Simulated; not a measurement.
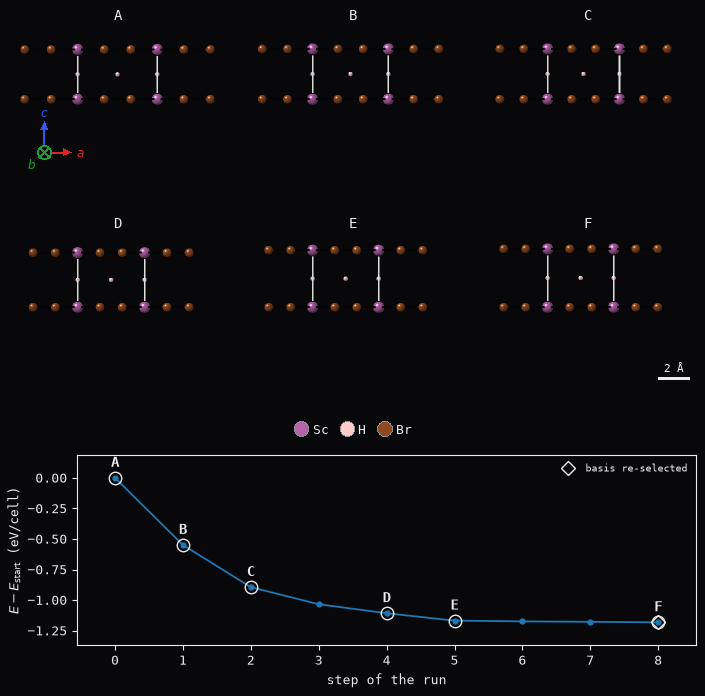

Frames of a relaxation of crystalline ScH3Br2 (a generated structure, set up in P6/mmm) (coarse preliminary run), marked on the history of the run. Style: ball-and-stick. Shown: the cell of the calculation, along the b axis.

The calculation used DFT PBE, scalar-relativistic, plane waves, PAW. Settings: plane-wave cutoff 420 eV; k-point mesh 3 × 3 × 6; occupations gaussian; smearing width 0.1 eV; no spin polarisation; cell and atoms relaxed; force threshold 0.04 eV/Å; at most 70 steps.

**Describe the path.**

The atoms keep their places relative to the cell (all moves are under 0.005 Å). Cell: a = b 6.084 → 5.047 Å (−17.0 %), c 3.293 → 3.863 Å (+17.3 %). Volume −19.3 %. Some distances before and after: Br–Br 3.512 → 2.914 Å, Br–Sc 3.512 → 2.914 Å, Br–Br 3.293 → 3.863 Å, Sc–Sc 3.293 → 3.863 Å. The space group stays P6/mmm (No. 191). The energy falls by 1.182 eV per cell of the calculation in 7 accepted moves (8 points after the start). All forces vanish by symmetry, so only the cell relaxes. The pressure goes from −5.85 to 0.09 GPa. The SCF was repeated once at an unchanged geometry on a basis and grid sized afresh for the cell, which shifted the energy by 4.5 meV per cell of the calculation at most. Cost: 13 s on 1 thread of AMD EPYC 7B13 (Zen 3) (shared host), peak memory 0.43 GiB. Energy changes below include the shifts from bases selected anew. From step 0 to 1: volume −8.7 %, energy −0.549 eV per cell of the calculation. From step 1 to 2: volume −9.9 %, energy −0.345 eV per cell of the calculation. From step 2 to 4: volume −5.8 %, energy −0.214 eV per cell of the calculation. From step 4 to 5: volume +1.7 %, energy −60.4 meV per cell of the calculation. From step 5 to 8: volume +2.4 %, energy −14.0 meV per cell of the calculation.
